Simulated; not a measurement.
# Where the states of ionic liquid Pyr13+ Cl- at 400 K lie

Ionic liquid Pyr13+ Cl- at 400 K. The cell, 112 atoms, is a snapshot of molecular dynamics with a classical force field. Computed with PBE (a plane-wave cutoff of 420 eV and the Γ point alone). The curves show what each element contributes.

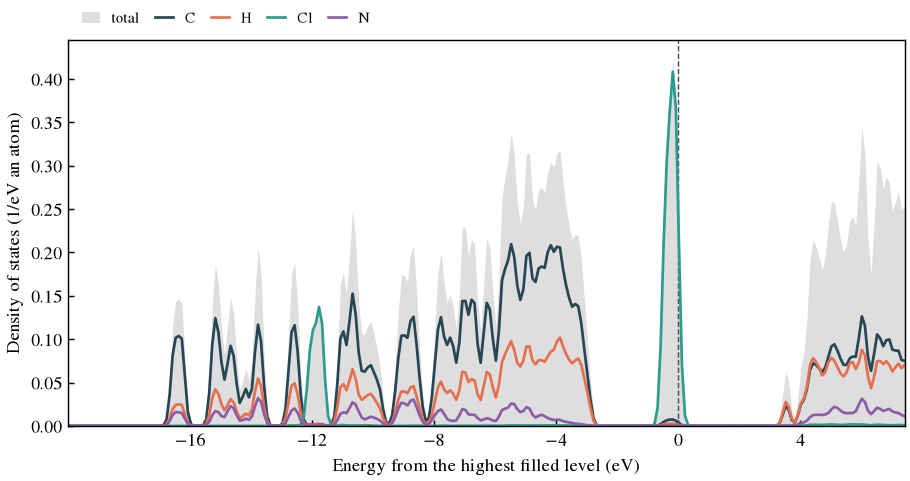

Filled and empty levels are 3.6 eV apart. Only the Γ point was run; other k-points may narrow this a little. The uppermost 1.5 eV of filled states are almost all Cl p. In the first eV above the gap, H s has the largest share (about 40 %). The coloured curves come from projections on atomic orbitals, which miss part of the empty states. Gaps from PBE are as a rule too small. Another cell of the same composition would give somewhat different levels, above all at the edges of the gap, where single levels can stand apart from the rest.

Measured cost: 9.3 s on 4 threads of Arm Neoverse V2, shared host (SCF and DOS, PBE+D3(BJ), H18C8NCl, 112 atoms, k-mesh 1×1×1, cutoff 420 eV).
